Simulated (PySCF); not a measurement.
# Spin–spin coupling calculation of H3F5

H3F5, SMILES FF.F.F.F, computed with B3LYP/pcJ-1 indirect spin-spin coupling, non-relativistic, gas phase (PySCF 2.14.0).

The geometry comes from this level: PBE0-D3(BJ)/def2-SVPD. Figures and captions count atoms from 1; the log counts them from 0 in places.

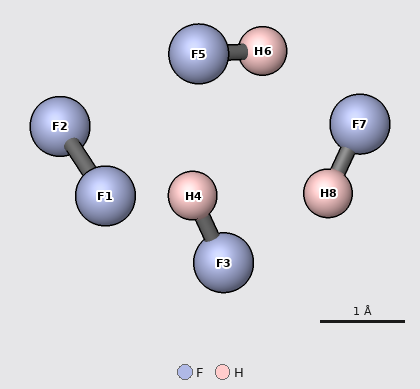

Fig. 1: The structure (ball-and-stick view, seen at a tilt; atoms are numbered from 1 in the order of the input).

## Summary

- outcome: converged
- total energy: −500.872444 hartree
- HOMO: −11.30 eV
- LUMO: −3.84 eV
- dipole moment: 0.06 D
- hardware: 1 CPU thread, shared host
- wall time: 16 s
- peak memory: 0.75 GiB

## Input
```
{"job": {"kind": "j", "xc": "B3LYP", "basis": "pcJ-1"}, "charge": 0, "multiplicity": 1, "parts": [{"atoms": "0-1", "charge": 0, "multiplicity": 1}, {"atoms": "2-3", "charge": 0, "multiplicity": 1}, {"atoms": "4-5", "charge": 0, "multiplicity": 1}, {"atoms": "6-7", "charge": 0, "multiplicity": 1}]}
F      0.649131    -0.224457    -0.336109
F     -0.593312    -0.820851    -0.318911
F      2.606978     1.741145    -0.025934
H      2.063406     1.936306     0.719567
F      0.649829     2.673107     1.323495
H      0.384242     2.977201     0.472151
F      0.743927     3.057308    -1.202762
H      1.539693     2.563173    -1.107096
```

The first line tells a small driver script what to run in PySCF; the rest is the geometry in Å.

Launched with:
```bash
OMP_NUM_THREADS=1 python <driver script> task.json out
```

## Output
```
coarse grid: 7296 points
cycle   1  E = -500.7317066857  dE =  1.610e-02  |g| = 8.552e-01  |ddm| = 1.701e+00
cycle   2  E = -500.6787981018  dE =  5.291e-02  |g| = 1.099e+00  |ddm| = 7.680e-01
cycle   3  E = -500.8346492005  dE = -1.559e-01  |g| = 6.143e-02  |ddm| = 4.319e-01
cycle   4  E = -500.8350501438  dE = -4.009e-04  |g| = 1.999e-02  |ddm| = 2.746e-02
cycle   5  E = -500.8350541194  dE = -3.976e-06  |g| = 1.887e-02  |ddm| = 1.362e-02
cycle   6  E = -500.8351044310  dE = -5.031e-05  |g| = 2.022e-03  |ddm| = 7.253e-03
cycle   7  E = -500.8351049286  dE = -4.976e-07  |g| = 5.803e-04  |ddm| = 9.496e-04
final grid: 74136 points
cycle   8  E = -500.8724429341  dE = -2.157e-04  |g| = 3.046e-03  |ddm| = 1.664e-02
cycle   9  E = -500.8724432548  dE = -3.207e-07  |g| = 2.021e-03  |ddm| = 1.953e-03
cycle  10  E = -500.8724435321  dE = -2.773e-07  |g| = 1.347e-03  |ddm| = 1.232e-03
cycle  11  E = -500.8724437358  dE = -2.037e-07  |g| = 5.846e-04  |ddm| = 6.508e-04
cycle  12  E = -500.8724437821  dE = -4.632e-08  |g| = 1.010e-04  |ddm| = 2.384e-04
cycle  13  E = -500.8724437834  dE = -1.281e-09  |g| = 2.250e-05  |ddm| = 4.522e-05
cycle  14  E = -500.8724437835  dE = -6.446e-11  |g| = 3.536e-06  |ddm| = 1.033e-05
converged SCF energy = -500.8724437835

Indirect spin-spin couplings (Hz)
  i      j    bonds     total        FC       PSO       DSO        SD
  0 F    1 F    1  13432.055   -89.495  8743.473     2.775  4775.302
  0 F    2 F   99     71.974    58.191    18.327     1.019    -5.562
  0 F    3 H   99      0.168    -1.124     0.306     1.414    -0.428
  0 F    4 F   99      0.732     2.001    -2.415     0.457     0.689
  0 F    5 H   99     -1.187    -0.061    -2.521     0.747     0.647
  0 F    6 F   99     -2.856    -1.451    -1.960     0.410     0.145
  1 F    2 F   99     -7.090    -5.513    -8.869    -0.882     8.174
  1 F    3 H   99      0.809    -0.037     0.952    -0.461     0.356
  1 F    4 F   99      0.153     0.087     0.836    -0.236    -0.534
  1 F    5 H   99      0.578    -0.001     1.233    -0.018    -0.636
  1 F    6 F   99      0.616     0.217     0.925    -0.308    -0.219
  1 F    7 H   99      0.920     0.003     1.345    -0.316    -0.112
  2 F    3 H    1    388.122   249.798   145.362     2.085    -9.123
  2 F    4 F   99   -100.361   -44.339   -73.115     0.001    17.093
  2 F    5 H   99     -1.758    -2.386     1.106     0.310    -0.788
  2 F    6 F   99   -101.264   -46.930   -70.312    -0.005    15.983
  2 F    7 H   99    -35.025   -37.668    -4.256     4.481     2.418
  3 H    4 F   99    -37.661   -40.325    -4.390     4.546     2.508
  3 H    6 F   99     -1.500    -2.203     1.156     0.369    -0.822
  4 F    5 H    1    390.786   250.338   147.792     1.930    -9.274
  4 F    6 F   99    -99.349   -44.700   -71.319    -0.037    16.707
  4 F    7 H   99     -1.638    -2.329     1.205     0.303    -0.817
  5 H    6 F   99    -36.790   -39.382    -4.300     4.435     2.457
  6 F    7 H    1    391.360   249.259   149.393     1.928    -9.220

== part 1 alone, relaxed ==
coarse grid: 2176 points
cycle   1  E = -199.4806844325  dE =  7.528e-02  |g| = 2.655e-01  |ddm| = 1.166e+00
cycle   2  E = -199.4868604267  dE = -6.176e-03  |g| = 1.301e-01  |ddm| = 1.418e-01
cycle   3  E = -199.4888637114  dE = -2.003e-03  |g| = 1.447e-02  |ddm| = 4.987e-02
cycle   4  E = -199.4888837943  dE = -2.008e-05  |g| = 7.146e-03  |ddm| = 8.779e-03
cycle   5  E = -199.4888897006  dE = -5.906e-06  |g| = 6.058e-05  |ddm| = 2.958e-03
final grid: 23208 points
cycle   6  E = -199.5057296928  dE = -6.237e-05  |g| = 1.448e-03  |ddm| = 2.796e-03
cycle   7  E = -199.5057297244  dE = -3.158e-08  |g| = 8.577e-04  |ddm| = 7.832e-04
cycle   8  E = -199.5057298047  dE = -8.027e-08  |g| = 2.191e-04  |ddm| = 4.467e-04
cycle   9  E = -199.5057298102  dE = -5.585e-09  |g| = 2.149e-05  |ddm| = 9.224e-05
cycle  10  E = -199.5057298103  dE = -5.474e-11  |g| = 8.022e-07  |ddm| = 7.901e-06
converged SCF energy = -199.5057298103

Indirect spin-spin couplings (Hz)
  i      j    bonds     total        FC       PSO       DSO        SD
  0 F    1 F    1  13497.509  -105.368  8794.005     2.408  4806.464

== part 2 alone, relaxed ==
coarse grid: 1712 points
cycle   1  E = -100.3927581146  dE = -3.062e-02  |g| = 5.286e-01  |ddm| = 6.932e-01
cycle   2  E = -100.3653149100  dE =  2.744e-02  |g| = 7.299e-01  |ddm| = 5.187e-01
cycle   3  E = -100.4350461002  dE = -6.973e-02  |g| = 2.142e-02  |ddm| = 2.796e-01
cycle   4  E = -100.4351104860  dE = -6.439e-05  |g| = 4.179e-03  |ddm| = 1.049e-02
cycle   5  E = -100.4351124721  dE = -1.986e-06  |g| = 7.818e-05  |ddm| = 1.448e-03
final grid: 16976 points
cycle   6  E = -100.4417515711  dE = -4.274e-05  |g| = 2.700e-03  |ddm| = 5.302e-03
cycle   7  E = -100.4417510539  dE =  5.172e-07  |g| = 3.324e-03  |ddm| = 2.233e-03
cycle   8  E = -100.4417524351  dE = -1.381e-06  |g| = 1.427e-04  |ddm| = 1.251e-03
cycle   9  E = -100.4417524372  dE = -2.127e-09  |g| = 1.033e-05  |ddm| = 4.917e-05
cycle  10  E = -100.4417524372  dE = -1.529e-11  |g| = 1.316e-06  |ddm| = 5.591e-06
converged SCF energy = -100.4417524372

Indirect spin-spin couplings (Hz)
  i      j    bonds     total        FC       PSO       DSO        SD
  0 F    1 H    1    365.078   153.473   218.341     0.320    -7.057
```

Hardware: one thread of Arm Neoverse V2. The machine was shared with other jobs.
